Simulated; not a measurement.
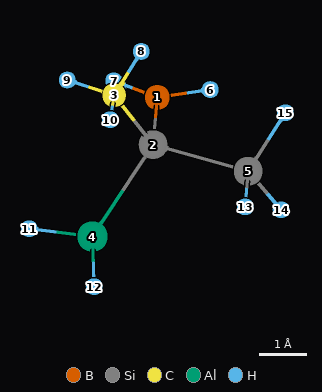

This is the input geometry for a relaxation of CH10AlBSi2 (coarse preliminary run). Style: ball-and-stick. Shown at a tilt.

The start comes from a force field.

Theory: RKS PBE-D4/def2-SVP.

Input
```yaml
crystal:
  periodic: [false, false, false]
  atoms:
    - {symbol: B, position_ang: [-1.433700, -1.278800, 0.900400]}
    - {symbol: Si, position_ang: [-0.118500, -0.168700, 0.022400]}
    - {symbol: C, position_ang: [1.519800, -0.560100, 0.748600]}
    - {symbol: Al, position_ang: [-0.014300, -0.636300, -2.288000]}
    - {symbol: Si, position_ang: [-0.560600, 1.993200, 0.300000]}
    - {symbol: H, position_ang: [-2.373600, -0.690100, 1.454100]}
    - {symbol: H, position_ang: [-1.397600, -2.410200, 0.847000]}
    - {symbol: H, position_ang: [1.578600, -0.314700, 1.841000]}
    - {symbol: H, position_ang: [1.781100, -1.620800, 0.656400]}
    - {symbol: H, position_ang: [2.334000, 0.052100, 0.287500]}
    - {symbol: H, position_ang: [-0.066100, -2.185900, -2.686300]}
    - {symbol: H, position_ang: [0.784700, 0.333000, -3.203200]}
    - {symbol: H, position_ang: [0.425400, 2.830500, -0.361800]}
    - {symbol: H, position_ang: [-1.901900, 2.319700, -0.249200]}
    - {symbol: H, position_ang: [-0.579100, 2.286500, 1.760500]}
basis:
  gaussian: {orbitals: def2-SVP}
hamiltonian: {xc: pbe, dispersion: d4}
relax: {f_tol: 0.03, max_steps: 200}
```

Launched with:
```bash
dft run in.yaml --threads 4 --pin off --events-out ev --progress --plain --max-ram 10444MiB
```

### Where does the relaxation end?

The atom that moves furthest after the best rigid fit is H6 (2.05 Å). By element the largest moves are H 2.05 Å, Al 0.87 Å, B 0.84 Å, C 0.68 Å, Si 0.65 Å. Among the contacts that change: Al4–H6 4.424 → 1.997 Å, B1–Al4 3.549 → 2.171 Å, Si2–Al4 2.360 → 2.769 Å, Si2–Si5 2.224 → 2.351 Å. Among the angles between lasting bonds that change: B1–Si2–Al4 111.2° → 51.4°, Si2–Al4–H11 115.7° → 138.7°, Si2–Al4–H12 118.4° → 98.4°. Among other motions, groups turn about Si2–Al4 by about 40°. After 23 geometry steps the energy has fallen by 1.281 eV. Largest force component: 2.3 eV/Å at the start, 0.021 eV/Å at the end.

The structure at the end:

```xyz
15

B    -1.1492   -1.5049    0.1444
Si    0.0434   -0.1367    0.6469
C     1.7469   -0.4989    1.3879
Al   -0.7435   -0.8922   -1.8982
Si   -0.3062    2.1499    0.2245
H    -2.1677   -1.1807   -0.5279
H    -0.9548   -2.6925    0.3074
H     1.8147   -0.0674    2.4083
H     1.9138   -1.5919    1.4576
H     2.5576   -0.0481    0.7803
H    -0.5657   -2.1336   -2.8934
H    -1.0874    0.5620   -2.4769
H     0.6742    2.6810   -0.7905
H    -1.7103    2.3942   -0.2526
H    -0.0877    2.9093    1.5119
```

The end point in the same view:

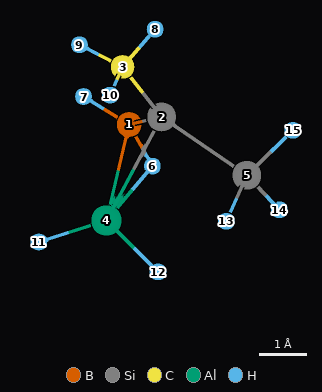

Run time: the run behind this (15 atoms in its input) took 37 s (wall time) on 4 threads of Arm Neoverse V2. The host was shared with other jobs. The program was a development build.
